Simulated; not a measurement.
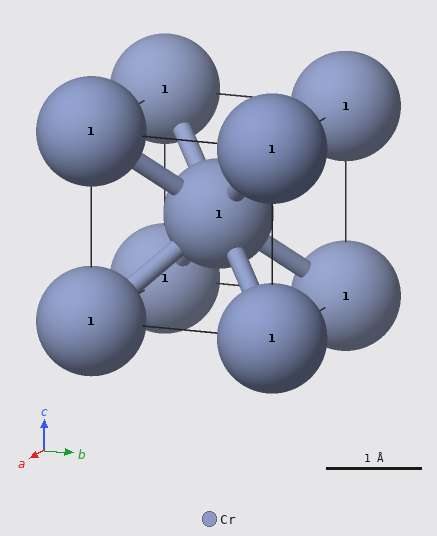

Fig. 1: The input geometry (ball-and-stick view of the cell 2 times as large as that of the calculation, set on its symmetry axes, seen slightly off an axis; atoms are numbered from 1 in the order of the input). An atom can appear more than once, as a periodic image. Near neighbours in the periodic cell (some may lie outside the picture): Cr has 8 Cr at 1.78 Å.

# Cr: single-point calculation

Cr (Im-3m, 1 atom in the cell), computed with DFT, RPBE, plane waves, PAW, spin-polarised.

Figures and captions count atoms from 1; the log counts them from 0 in places.

Output:
```
Warning: basis.ecutwfc = 250 eV is below the records' recommended 420 eV, and the density's cutoff is lower with it unless basis.ecutrho_ratio is high enough to keep the records' density cutoff: compare with a run at a higher cutoff
Engine: dft, aarch64-unknown-linux-gnu
Pseudopotentials: kind: paw
Pseudopotential: Cr, paw, valence charge 14, recommended cutoff 420 eV (normal), Cr.paw
Functional definition: RPBE
  parameter kappa = 0.804
  parameter beta = 0.06672455060314922
  exchange = rpbe_x(kappa = kappa, mu = beta*pi^2/3)
  correlation = pbe_c(beta = beta)
Crystal: 1 atoms, lattice volume = 4.338 Å³
Basis set: ecut = 250 eV, 43 PW (Γ), exchange–correlation on 20×20×20 points (8 copies of the dense FFT grid, shifted against one another)
Bands: 12, of which v1, the nominal top of the filled ones, is band 7 counted from 1 (6 counted from 0)
Symmetry: 48 space group operations
Space group: Im-3m (ITA 229), of the structure as read, at distance tolerance 1.6e-5 Å
Magnetic group: BNS 229.140 (UNI 1642), of the structure as read, at distance tolerance 1.6e-5 Å
k-points: 286 of 9261
Non-local potential: Cr, projectors of the file, l = 0: 3, l = 1: 2, l = 2: 3, l = 3: 1
PAW form: soft (Blöchl's): semilocal exchange-correlation on the pseudo side does not see the compensation charge
PAW frozen core: Cr, regenerated for the run's functional, and the local potential with it (the file was generated under x = pbe(κ = 0.804, μ = 0.2195149727645171), c = pbe(β = 0.06672455060314922))
PAW one-centre angular grid: Cr, 590 points (default); XC on 64 Gauss nodes
Initial density: superposition of atomic densities (chi_scale 0.1, normalization cell)
Starting moments: Σ|m| = 2 μB on 1 of 1 site
Initial wavefunctions: pseudopotential atomic-orbital guess
Functional: x = rpbe, c = pbe(β = 0.06672455060314922)
iter 1 solved again at ethr=6.59e-4 eV; its pass at ethr=3.10e-3 eV (dr2=9.23e-2 eV) is discarded
SCF iter   1: F=—  HF=-3340.651588 eV  |F-HF|=—  |Δ(HF+E_count)|=         —  Δρ=2.79e-1 (↑2.74e-1 ↓2.79e-1)  dr2=9.23e-2  dr2_m=2.92e0  M=0.179 μB ∫|m|=0.179 μB  β_m=0.30  ethr=6.59e-4  ⟨swp⟩=1.0  Hψ=33778  notcnv=0
Mixer restart at iter 1: flushing history
preconditioner: auto → none  [metal: Δε(μ)=0.023 eV  Ē_g=46.105 eV  σ=0.100 eV  W_gap=0.06  n_scr=0 (ndim 8)  ℏωp=61.8 eV  f_vac=0.000  D(μ)=0.41/eV (n_scr^D=0)]
SCF iter   2: F=—  HF=-3349.549555 eV  |F-HF|=—  |Δ(HF+E_count)|=    8.90e0  Δρ=2.11e-1 (↑1.78e-1 ↓2.11e-1)  dr2=6.08e-2  dr2_m=1.45e0  M=0.168 μB ∫|m|=0.168 μB  β_m=0.65  ethr=6.59e-4  ⟨swp⟩=2.1  Hψ=10351  notcnv=0
SCF iter   3: F=—  HF=-3363.394228 eV  |F-HF|=—  |Δ(HF+E_count)|=    1.38e1  Δρ=5.95e-2 (↑5.95e-2 ↓3.82e-2)  dr2=1.71e-1  dr2_m=1.51e-2  M=0.037 μB ∫|m|=0.037 μB  β_m=0.55  ethr=4.34e-4  ⟨swp⟩=2.5  Hψ=13646  notcnv=0
SCF iter   4: F=—  HF=-3363.569530 eV  |F-HF|=—  |Δ(HF+E_count)|=   1.75e-1  Δρ=1.87e-2 (↑1.87e-2 ↓1.13e-2)  dr2=1.43e-2  dr2_m=2.05e-3  M=0.016 μB ∫|m|=0.016 μB  β_m=0.74  ethr=4.34e-4  ⟨swp⟩=2.2  Hψ=14404  notcnv=0  defer=26
SCF iter   5: F=—  HF=-3363.602877 eV  |F-HF|=—  |Δ(HF+E_count)|=   3.33e-2  Δρ=1.83e-3 (↑1.83e-3 ↓1.36e-3)  dr2=1.54e-4  dr2_m=1.05e-5  M=0.002 μB ∫|m|=0.002 μB  β_m=0.87  ethr=1.02e-4  ⟨swp⟩=2.2  Hψ=13362  notcnv=0  defer=26
SCF iter   6: F=—  HF=-3363.602909 eV  |F-HF|=—  |Δ(HF+E_count)|=   3.14e-5  Δρ=3.89e-4 (↑3.89e-4 ↓2.39e-4)  dr2=6.04e-6  dr2_m=1.18e-6  M=0.000 μB ∫|m|=0.000 μB  β_m=0.92  ethr=1.10e-6  ⟨swp⟩=2.3  Hψ=10574  notcnv=0  defer=26
SCF iter   7: F=—  HF=-3363.602910 eV  |F-HF|=—  |Δ(HF+E_count)|=   1.12e-6  Δρ=1.20e-4 (↑1.20e-4 ↓7.65e-5)  dr2=6.65e-7  dr2_m=8.64e-8  M=0.000 μB ∫|m|=0.000 μB  β_m=0.96  ethr=4.31e-8  ⟨swp⟩=2.3  Hψ=9791  notcnv=0  defer=26
SCF iter   8: F=—  HF=-3363.602909 eV  |F-HF|=—  |Δ(HF+E_count)|=   3.82e-7  Δρ=2.34e-5 (↑2.34e-5 ↓1.54e-5)  dr2=2.93e-8  dr2_m=1.56e-9  M=0.000 μB ∫|m|=0.000 μB  β_m=0.98  ethr=4.75e-9  ⟨swp⟩=2.0  Hψ=9210  notcnv=0  defer=26
SCF iter   9: F=—  HF=-3363.602909 eV  |F-HF|=—  |Δ(HF+E_count)|=   1.49e-8  Δρ=7.04e-7 (↑7.04e-7 ↓6.77e-7)  dr2=3.69e-11  dr2_m=1.03e-12  M=-0.000 μB ∫|m|=0.000 μB  β_m=0.99  ethr=2.09e-10  ⟨swp⟩=2.7  Hψ=10591  notcnv=0  defer=26
SCF iter  10: F=-3363.602909 eV  HF=-3363.602909 eV  |F-HF|=0.00e0  |Δ(HF+E_count)|=  8.19e-11  Δρ=2.61e-8 (↑1.94e-8 ↓2.61e-8)  dr2=7.92e-15  dr2_m=1.15e-14  M=-0.000 μB ∫|m|=0.000 μB  ethr=1.00e-12  ⟨swp⟩=3.3  Hψ=27372  notcnv=0
SCF 1 converged in 10 iterations: F = -3363.602909 eV  dr2 = 7.92e-15
  greatest PAW one-centre occupation: 1.022 electrons in one spin orbital (limit 2), on the Cr atom at site 0 (counted from 0), in its partial waves of l = 1
```

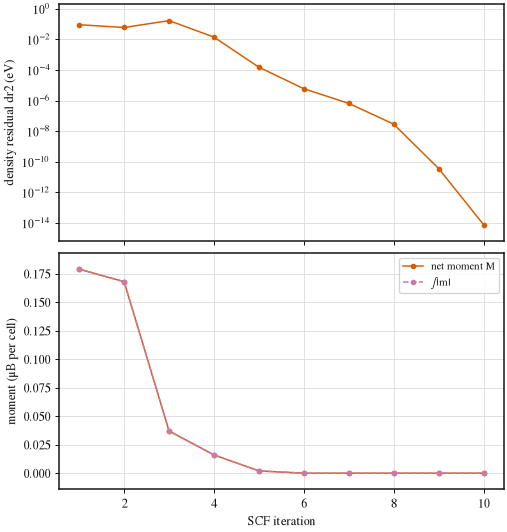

Fig. 2: Convergence of the self-consistent field: density residual dr2 and magnetic moment against the SCF iteration. The residual comes down, with one marked jump up, by a factor of about 3, at step 3. The net moment goes from 0.2 to 0.0 μB per cell, and ∫|m| falls to zero.

```
WARN: the starting moments were not kept: the SCF closed with an absolute magnetisation of 5.6e-8 μB, where they sum to 2 μB in size (1 site). That is at most 0.1 of that sum. Measured as dr2_m measures the in/out step, that magnetisation stands 3.1e-15 eV from none, at or under the dr2_threshold of 1.0e-7 eV: it is no larger than a step whose dr2_m would equal this threshold. The system may hold no moment; this SCF shows only that its start led to no more than that. To try another start: raise the starting moments (crystal.atoms[].spin, magnetization.per_species, magnetization.initial_magnetization, or on a non-collinear deck that types none of these the spinor_matrix: blocks that start its atoms; where the total moment is fixed, keep their sum and leave initial_magnetization as it is; typed ones take the place of any that the run laid by itself, positive ones on a crystal's lanthanoids without a Hubbard term where scf.initial_density.shell_occupations: [] is typed) or, if the notice of its spin-set hold's release reads "site moments contracting" or "site moments show no strong build", lengthen the hold (scf.mixing.spin_hold: { on: { confirm: 4 } }). Each may lead to a state that holds a moment. A second SCF, from the converged charge density, with the starting moments and any scf.initial_density.shell_occupations laid on it anew, would have followed, and was not run: the deck does not ask for one (magnetization.retry_lost_moments is false, the default). To let it run, set magnetization.retry_lost_moments: true and run the deck again, where that key's refused combinations let it; where memory then withholds it, that run's warning says so.
SCF converged after 10 iterations
Magnetization: -0.0000 μB (7.0000 up, 7.0000 down)
Absolute magnetization: 0.0000 μB (∫|ρ↑−ρ↓|, with the PAW one-centre terms)
Spin contamination: 0.0000 ħ² per cell (⟨S²⟩ above its minimum at these occupations)
Per-site moments (μB) at R_I (Å): [(-4.070024240759164e-8, 0.734035848649285)]
Free energy (F): -3363.602909 eV
Harris-Foulkes:  -3363.602909 eV  (|F-HF|=0.00e0)
Internal energy: -3363.579444 eV  (E = F + TS)
E sigma→0 (E₀):  -3363.591177 eV
Entropy (-TS):   -0.023465 eV (-23.465 meV/atom)
Fermi energy:    54.791409 eV
--- Per-component energies (eV) ---
  E_band       = 298.474612
  E_kinetic    = 399.788805
  E_local      = -275.918526  (includes V_loc(G=0)·N_el)
  E_nonlocal   = 125.422036
  E_hartree    = 273.344341
  E_xc         = -148.722804
  E_vxc        = -190.746509  (∫ρ·V_xc dr)
  E_paw        = -1238.107827  (= ΣΔE_a)
  E_vpaw       = -306.763836  (= ΣTr[D̂ρ^β])
  E_aug_tail   = 0.003958  (compensation charges beyond the density's cutoff)
  E_ewald      = -2499.338651
  E_core_change = -0.050776  (= ΣΔE_core)
  E_smearing   = -0.023465  (= −TS)
  E_closure    = 0.000000  (closes the sum)
  Σ components = -3363.602909   (vs F -3363.602909, Δ=0.00e0)
--- Forces (eV/Å), atoms counted from 1 ---
  atom   1  Cr    -0.00000000    -0.00000000    -0.00000000
  max |Σ_I F_I| component: 1.17e-31 eV/Å
--- Stress (GPa, compression-positive) ---
     1690.442264      -0.000000       0.000000
       -0.000000    1690.442264      -0.000000
        0.000000       0.000000    1690.442264
  P = ⅓ Tr σ = 1690.4423 GPa (16904.423 kbar)
--- Band table (eV; the first three rows and the last of 572) ---
  k-point 0 ↑: bands = ["-24.5392", "13.3978", "13.3978", "13.3978", "49.5585", "49.5585", "49.5585", "49.9441", "56.0654", "56.0654", "83.6631", "83.6631"]
  k-point 1 ↑: bands = ["-24.4544", "13.1342", "13.3141", "13.3898", "49.4060", "49.5184", "49.8195", "50.2376", "55.8338", "56.0755", "83.8426", "84.0514"]
  k-point 2 ↑: bands = ["-24.2030", "12.3753", "13.0753", "13.3668", "48.9758", "49.2411", "50.5848", "51.1837", "55.3111", "56.1139", "84.3166", "85.1847"]
  k-point 285 ↓: bands = ["-16.7860", "6.2015", "6.2667", "6.2667", "37.8129", "37.9404", "61.9546", "61.9546", "62.0573", "81.7763", "82.2700", "82.2700"]
```

File rho_z.tsv:
```
# z_ang	rho[e/angstrom^3]	rho_spin[e/angstrom^3]
# format = dft-planar-average/11
# lattice	-1.027383745	1.027383745	1.027383745
# lattice	1.027383745	-1.027383745	1.027383745
# lattice	1.027383745	1.027383745	-1.027383745
# sites	1
# site	24	0.000000000	0.000000000	0.000000000
0.000000	5.398295e0	-5.174813e-8
0.177948	4.904511e0	-4.906433e-8
0.355896	3.729586e0	-4.232314e-8
0.533844	2.491046e0	-3.442246e-8
0.711792	1.640086e0	-2.824180e-8
0.889740	1.346525e0	-2.590442e-8
1.067689	1.640086e0	-2.824180e-8
1.245637	2.491046e0	-3.442246e-8
1.423585	3.729586e0	-4.232314e-8
1.601533	4.904511e0	-4.906433e-8
```

File v_z.tsv:
```
# z_ang	v_es[eV]	v_tot_up[eV]	v_tot_dn[eV]
# format = dft-planar-average/11
# xc	rpbe
# density_cutoff_ev	1000
# datasets	Cr=:simpson_from_first_knot:soft:shift=434725
# lattice	-1.027383745	1.027383745	1.027383745
# lattice	1.027383745	-1.027383745	1.027383745
# lattice	1.027383745	1.027383745	-1.027383745
# sites	1
# site	24	0.000000000	0.000000000	0.000000000
0.000000	2.127460e1	1.081363e-1	1.081362e-1
0.177948	2.168239e1	9.157560e-1	9.157559e-1
0.355896	2.298416e1	3.260321e0	3.260321e0
0.533844	2.529737e1	6.912809e0	6.912809e0
0.711792	2.755310e1	1.035105e1	1.035105e1
0.889740	2.837665e1	1.166080e1	1.166080e1
1.067689	2.755310e1	1.035105e1	1.035105e1
1.245637	2.529737e1	6.912809e0	6.912809e0
1.423585	2.298416e1	3.260321e0	3.260321e0
1.601533	2.168239e1	9.157560e-1	9.157559e-1
```

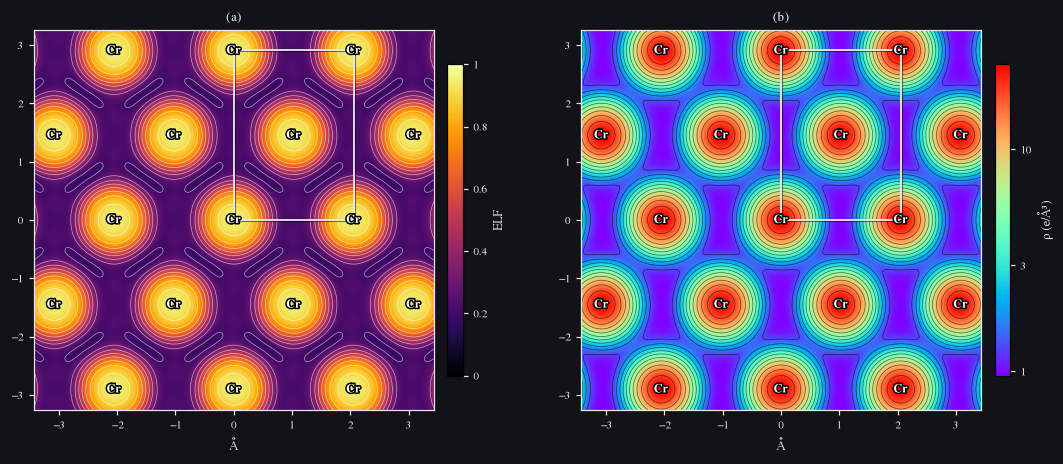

Fig. 3: (a) electron localisation function; (b) valence electron density on the (101) plane of the conventional cell. Atoms in the plane: Cr. Cr–Cr (1.78 Å): the density is about 1.5 e/Å³ at the midpoint; the ELF is about 0.20 at the midpoint; no shared electron pair. Away from the nuclei the density in this plane falls to 0.96 e/Å³ at its lowest. The strong features right at Cr lie inside the PAW spheres (semicore, d or f shells) and say nothing about bonding. The fields are those of the smooth PAW valence density.

This output came from the following input.

Input:
```yaml
crystal:
  lattice:
    - [-1.027383745, 1.027383745, 1.027383745]
    - [1.027383745, -1.027383745, 1.027383745]
    - [1.027383745, 1.027383745, -1.027383745]
  atoms:
    - { symbol: Cr, position: [0.0, 0.0, 0.0], spin: 2.0 }
magnetization:
  spin_polarized: true
kpoints:
  mp_grid: { grid: [21, 21, 21] }
scf:
  occupations: { method: fermi_dirac, width: 0.1 }
hamiltonian:
  xc: rpbe
  pseudopotentials: { kind: paw }
output:
  forces: true
  stress: true
  eigenvalues: true
  write_density: true
  write_potential: true
  elf: true
  volumetric_format: npy
basis:
  ecutwfc: 250
```

Launch command:
```bash
dft run input.yaml --threads 1 --pin off --max-ram 3072MiB --backend cpu --events-out ev --progress --plain --runs-dir out
```

Results in brief:

| quantity | value |
| --- | --- |
| outcome | converged |
| space group (tolerance 0.01 Å) | Im-3m (229) |
| electrons treated | 14 |
| free energy | −3363.6029 eV |
| Fermi energy | 54.791 eV |
| net moment of the cell | 0.00 μB |
| integrated absolute moment | 0.00 μB |
| pressure | 1690.44 GPa |
| largest force (length of the vector) | under 0.001 eV/Å |
| hardware | 1 thread of Arm Neoverse V1, 112 GiB of memory available, shared host |
| wall time | 5.9 s |
| peak memory | 0.28 GiB |

Notes:

Settings chosen away from the usual ones: hamiltonian.xc = "rpbe". Warnings of the run: the cutoff is below the recommended one; some starting moments were not kept.
